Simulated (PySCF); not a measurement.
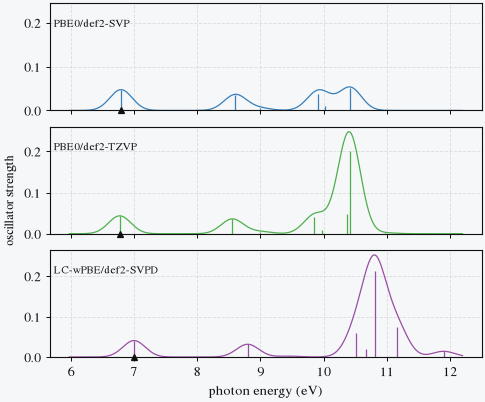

Vertical TDDFT spectra of B₂F₄, SMILES FB(F)B(F)F at one geometry and several levels (PySCF, at a PBE0-D3(BJ)/def2-SVP geometry (no frequency check)); sticks with Gaussians of 1/e half-width 0.25 eV, the triangle marks S1, which has the same leading orbital pair at all these levels. Only the lowest states were computed, so the high end is incomplete.

Question: How far does S1 move with the level of theory?

Answer: From lowest to highest: PBE0/def2-TZVP 6.77 eV, PBE0/def2-SVP 6.79 eV, LC-wPBE/def2-SVPD 7.00 eV; a spread of 0.23 eV.

Limits of at least one run: core orbitals are frozen in the response; def2-SVP has no diffuse functions, so states with Rydberg character are missing or too high; def2-TZVP has no diffuse functions, so states with Rydberg character are missing or too high; one conformer of a flexible molecule; states above the negative HOMO energy depend on the basis.

Wall times with 6 atoms in the input: TDDFT PBE0/def2-SVP, 4.8 s; TDDFT PBE0/def2-TZVP, 15 s; TDDFT LC-wPBE/def2-SVPD, 21 s. They ran on one thread of Arm Neoverse V1. This isn't a like-for-like benchmark. The hosts were shared with other jobs.
